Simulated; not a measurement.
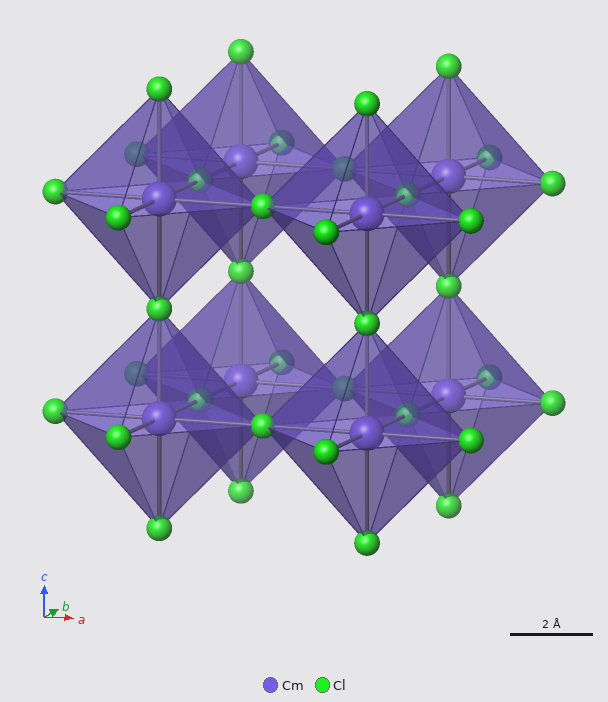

Fig. 1: The structure (polyhedral view of the cell of the calculation, seen slightly off an axis; polyhedra are completed across the faces of the cell).

Run report: CmCl₃, single-point calculation

The run: single-point calculation of CmCl₃ (Pm-3m, 4 atoms in the cell). Method and program: DFT, PBE, plane waves, PAW, Ueff = 4 eV on Cm f.

The structure was built on a prototype by a generator; it need not be a known phase.

**The input**
```yaml
crystal:
  lattice:
    - [5.4475911898, 0.0, 0.0]
    - [0.0, 5.4475911898, 0.0]
    - [0.0, 0.0, 5.4475911898]
  atoms:
    - { symbol: Cm, position: [0.0, 0.0, 0.0], spin: 2.0 }
    - { symbol: Cl, position: [0.5, 0.0, 0.0] }
    - { symbol: Cl, position: [0.0, 0.0, 0.5] }
    - { symbol: Cl, position: [0.0, 0.5, 0.0] }
basis:
  ecutwfc: 420
  ecutrho_ratio: 4
kpoints:
  mp_grid: { grid: [4, 4, 4] }
hamiltonian:
  xc: pbe
  hubbard: { sites: [{ species: Cm, l: f, u_eff: 4.0 }] }
scf:
  occupations: { method: gaussian, width: 0.05 }
  max_iter: 80
output:
  forces: true
  stress: true
```

Command:
```bash
dft run input.yaml --threads 2 --pin off --max-ram 3072MiB --backend cpu --events-out ev --progress --plain --runs-dir out
```

**The program's output**
```
Error: inconsistent input (magnetization.spin_polarized): false but per-atom `spin:`, `per_species`, `initial_magnetization`, `magnetic_field`, or `spin_locking` is set
```

**What the run reported**

- outcome: refused by the program
- space group (tolerance 0.01 Å): Pm-3m (221)
- hardware: 2 CPU threads, shared host

This input holds a deliberate fault: a moment without spin polarisation (`magnetization` and `crystal.atoms[0].spin`). The program refused the input: “inconsistent input (magnetization.spin_polarized): false but per-atom `spin:`, `per_species`, `initial_magnetization`, `magnetic_field`, or `spin_locking` is set”

Timing: the run behind this (4 atoms in its input) lasted 0.01 s of wall time on 2 threads (processor not recorded). The program was a development build.
